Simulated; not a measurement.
# MgAs2 (built on the sites of a database entry of SrN2), mode at q = (0, -0.5, 0.25) of 41.2i cm⁻¹, pattern of space group no. 11: energy from the parent against largest atomic shift, fitted and tested on a withheld row

System: MgAs2 (built on the sites of a database entry of SrN2), mode at q = (0, -0.5, 0.25) of 41.2i cm⁻¹, pattern of space group no. 11, 4 Mg and 8 As in the cell. Cell as run: a = 5.007, b = 5.126, c = 8.811 Å, angles 90.0, 88.4, 90.0°, 12 atoms. From the study “What MgAs2 (built on the sites of a database entry of SrN2) distorts into”.

Method: DFT PBE+D3(BJ), scalar-relativistic, plane waves, PAW. Settings shared by all rows: cutoff 420 eV, Methfessel-Paxton occupations, smearing width 0.2 eV. How so shallow a well moves with the k mesh was not tested. Each path keeps the symmetry of its pattern, so a lower phase may lie along a pattern not tried. The starting cell was built on a prototype and not taken from a measurement, so the phase need not exist.

Results; the value marked ? is withheld:

| largest atomic shift (Å) | energy from the parent (meV/atom) |
| --- | --- |
| 0 | 0.00 |
| 0.04 | -0.10 |
| 0.08 | -0.40 |
| 0.14 | -0.92 |
| 0.22 | ? |
| 0.32 | 2.67 |
| 0.45 | 18.52 |

Q: Fit the rows given and predict the energy from the parent at largest atomic shift = 0.22 Å.

**Law.** Measured from the parent, where it is zero, the energy is expanded in even powers of the amplitude, as for a mode whose two signs are alike. In symbols, E = c2 u² + c4 u⁴ + c6 u⁶, with energy from the parent in meV/atom.

**Fit.** Least squares on 5 rows gives c2 = -67.0656, c4 = 1039.27 and c6 = -1266.37.

| largest atomic shift (Å) | computed | fit | computed − fit |
| --- | --- | --- | --- |
| 0.04 | -0.10 | -0.105 | 0.005 |
| 0.08 | -0.40 | -0.387 | -0.013 |
| 0.14 | -0.92 | -0.925 | 0.005 |
| 0.32 | 2.67 | 2.670 | 0.000 |
| 0.45 | 18.52 | 18.520 | 0.000 |

The quadratic term is negative, so the parent is unstable along this mode; the fit's minimum lies at u = 0.186 Å, 1.13 meV/atom down.

**Prediction.** At largest atomic shift = 0.22 Å the law predicts -0.955 meV/atom. The computed value is -0.78 meV/atom, 0.175 above the prediction. The row lies between fitted rows, so this is an interpolation. The miss is 27 times the rms residual of the fit, 0.007.

So the prediction fails: the law follows the fitted rows but not this one.

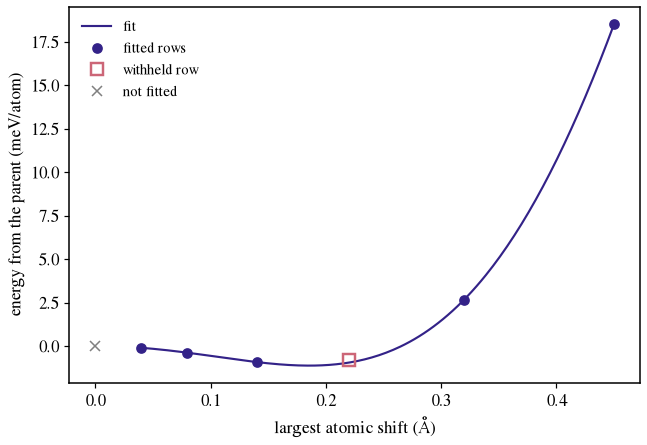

The rows, the fitted law and the withheld row.

Wall times in the study that this comes from, which may hold more runs than are used here (PBE+D3(BJ), MgAs2, cutoff 420 eV), all on 8 threads of AMD EPYC 9R14 (Zen 4), shared host:

| run | atoms | k-mesh | q-mesh | runs | wall time |
| --- | --- | --- | --- | --- | --- |
| SCF | 3 | 8×8×8 | – | 1 | 0.68 s |
| cell relaxation | 3 | 8×8×8 | – | 1 | 7 s |
| cell relaxation | 3 | 16×16×16 | – | 3 | 8.8 to 26 s each |
| DFPT phonons | 3 | 16×16×16 | – | 1 | 41 s |
| DFPT phonons | 3 | 16×16×16 | 4×4×4 | 1 | 33 min |
| SCF | 6 | 8×8×8 | – | 8 | 2.2 to 3.1 s each |
| cell relaxation | 6 | 8×8×8 | – | 2 | 7.1 to 22 s each |
| DFPT phonons | 6 | 8×8×8 | – | 1 | 49 s |
| SCF | 12 | 8×8×4 | – | 8 | 7.3 to 11 s each |

[Hosts, paths, dates, database ids (printed as entryN), source tags and the programs' standing remarks are cut or masked in the printed files.]
